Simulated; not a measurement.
# Settings and their price: random alloy of the monoclinic HfO2 with Si on Hf sites line, x = 0.1562 (96 atoms)

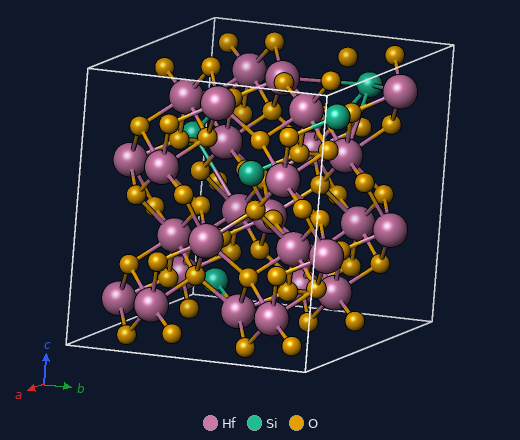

The cell (hafnium pink, silicon teal, oxygen orange). Bonds to atoms that aren't drawn are left out.

The cell holds 96 atoms: 27 Hf, 5 Si and 64 O. Cell: a = 10.168 Å, b = 10.267 Å, c = 10.524 Å, α = 90.0°, β = 99.6°, γ = 90.0°. It derives from HfO2 (monoclinic HfO2 with Si on Hf sites) and SiO2, repeated 2×2×2. Monoclinic HfO2 with Si on Hf sites: 96 atoms, 5 of 32 Hf sites given to Si at random, cell and internal coordinates interpolated linearly between the end members (Vegard's rule); not relaxed, displaced by a Gaussian of 0.02 Å. Lattice constants are starting values near those of PBE.

Geometry: as built.

Reference run: Kohn-Sham DFT, PBE, PAW (set soft_2), plane waves, cutoff 420 eV, Γ point, fixed occupations.

* r.m.s. force component: 0.8943 eV/Å
* pressure: 3.319 GPa
* gap (highest filled to lowest empty level): 2.135 eV
* SCF cycles: 10
* time: 20 s on 4 threads of INTEL XEON PLATINUM 8581C at 2.10GHz (Emerald Rapids), shared host

**Question.** The same geometry is run again with each of these changes. How far do the results move, and how long does each run take?
- functional HSE06
- functional r2SCAN (500 eV)
- functional LDA
- functional PBEsol
- basis.ecutwfc = "300 eV"

Differences are against the plane-wave reference (Kohn-Sham DFT, PBE, PAW (set soft_2), plane waves), whose r.m.s. force component is 0.894 eV/Å. Energies are set beside the reference only for runs with its functional, potentials and electron count. Times are for 4 threads of INTEL XEON PLATINUM 8581C at 2.10GHz (Emerald Rapids), shared host. The reference's time includes grids, which some other runs skip.

| run | Δ force, r.m.s. (meV/Å) | share of r.m.s. force (%) | Δ energy (meV/atom) | Δ pressure (GPa) | Δ gap (eV) | cycles | time | host memory (GiB) |
| --- | --- | --- | --- | --- | --- | --- | --- | --- |
| reference | - | - | - | - | - | 10 | 20 s | 2.1 |
| functional HSE06 | 115 | 12.9 | - | -6.38 | 1.41 | 23 | 6.1 min | 5.4 |
| functional r2SCAN (500 eV) | 56.6 | 6.33 | - | -5.88 | 0.511 | 10 | 34 s | 3.7 |
| functional LDA | 113 | 12.7 | - | -13.3 | -0.0761 | 10 | 16 s | 2.0 |
| functional PBEsol | 60.0 | 6.70 | - | -7.24 | -0.0212 | 10 | 18 s | 2.1 |
| basis.ecutwfc = "300 eV" | 45.5 | 5.09 | 316 | -0.604 | -0.0202 | 11 | 13 s | 1.5 |

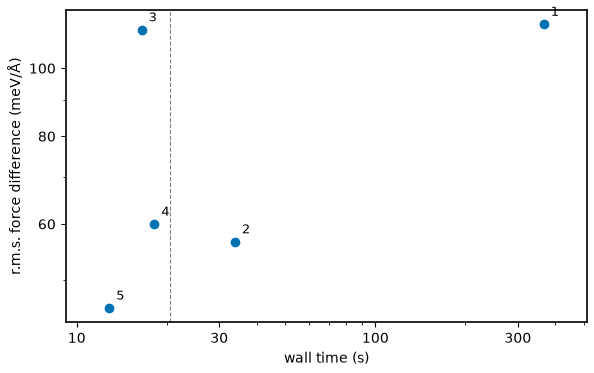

Force difference from the reference against wall time; the dashed line marks the reference's time. Points: 1 functional HSE06; 2 functional r2SCAN (500 eV); 3 functional LDA; 4 functional PBEsol; 5 basis.ecutwfc = "300 eV".

Among the changes of functional, dispersion, potentials or spin set against this reference, functional HSE06 moves the forces most, by 115 meV/Å r.m.s. (13 %). The setting basis.ecutwfc = "300 eV" changes forces by 46 meV/Å r.m.s. The gap changes by +1.41 eV with HSE06. 

[Hosts, paths, dates, database ids (printed as entryN), source tags and the programs' standing remarks are cut or masked in the printed files.]
